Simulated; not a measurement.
# CH2FOSi (SMILES [CH2][Si](=O)F) (doublet): what the fields show

Input file:

```
crystal:
  periodic: [false, false, false]
  atoms:
    - {symbol: C, position_ang: [0.519465, -2.009805, -0.439802]}
    - {symbol: F, position_ang: [1.026780, -0.146668, 1.537892]}
    - {symbol: O, position_ang: [1.690867, -2.742057, 2.228069]}
    - {symbol: Si, position_ang: [1.143563, -1.714086, 1.240244]}
    - {symbol: H, position_ang: [0.504762, -3.013188, -0.855201]}
    - {symbol: H, position_ang: [0.146303, -1.212403, -1.076984]}
basis:
  gaussian: {orbitals: def2-TZVPD}
magnetization: {spin_polarized: true, initial_magnetization: 1}
hamiltonian: {xc: {name: PBE0}}
output: {forces: true, orbitals: {seedname: orbitals}}
```

Command:

```sh
dft run input.yaml --threads 1 --pin off --max-ram 2610MiB --events-out events.jsonl --progress --plain --runs-dir runs
```

Geometry: B3LYP/6-31G*.

Computed with isolated molecule in a Gaussian basis; Kohn-Sham density functional theory, functional PBE0.

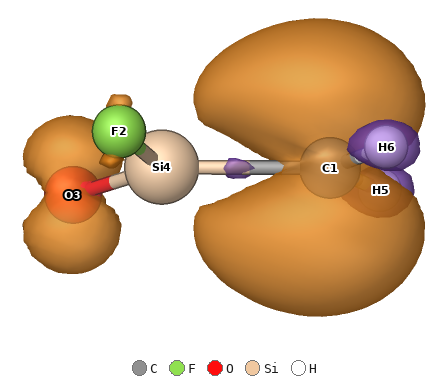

Figure 1. Isosurfaces of the spin density at +0.02 (orange) and −0.02 e/Å³ (purple), seen from one side.

Where is the unpaired spin?

The unpaired spin (1 electron) lies mostly on C1 (about 0.7), Si4 (about 0.1) and O3 (about 0.1), in electrons by Hirshfeld's partition.

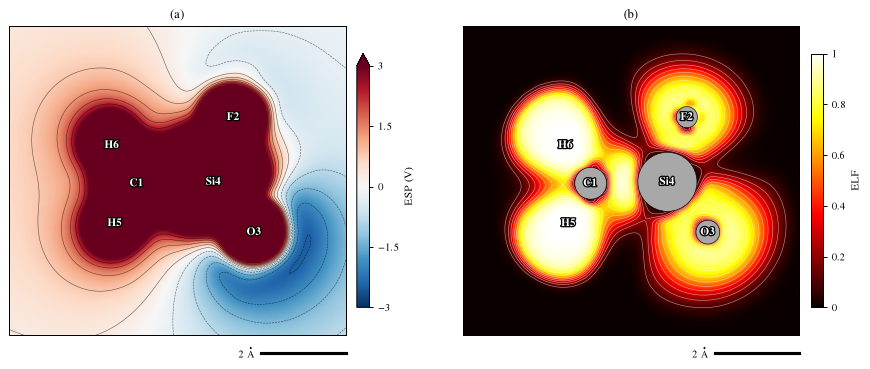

Figure 2. (a) molecular electrostatic potential; (b) ELF on the molecular plane. Grey discs cover the atomic cores in the ELF map.

What does the map show?

The section cuts through C, F, O, Si and H sites.
Si–O (1.53 Å): the ELF peaks at about 0.80 between the atoms; a short, strongly polar bond.
Si–F (1.60 Å): the ELF peaks at about 0.85 in the valence shell of F, 0.7 Å from its nucleus, and is about 0.45 at the midpoint.
C–Si (1.82 Å): the ELF peaks at about 0.95 between the atoms (a covalent bond).
C–H (1.09 Å): the ELF climbs to about 1 towards the hydrogen, as it does in any bond to H: a covalent bond by its length.
The ELF also peaks beside O3 and F2, away from the bonds: non-bonding electrons, paired or unpaired.
In this plane, outside the dense part of the molecule, the potential is most negative (−2.5 V) near O3.

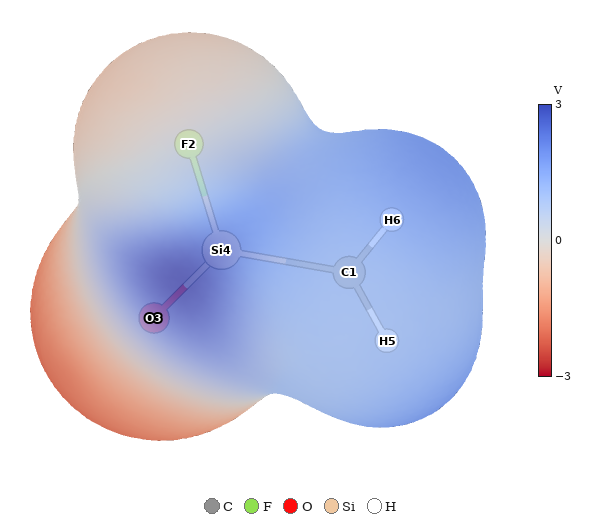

Figure 3. The molecular electrostatic potential painted on the density surface at 0.002 e/bohr³, seen at a tilt; the colour scale runs from red (negative) to blue (positive).

Which sites attract a positive test charge, and which a negative one?

A positive charge is drawn to the negative regions and a negative charge to the positive ones. The most negative region (about −2.1 V) lies over O3, the most positive (about +2.8 V) over Si4. O3 is a likely acceptor of a hydrogen bond.

The run behind this (6 atoms in its input) took 10 s on one thread of Arm Neoverse V1. The host was shared, and the program was a development build.
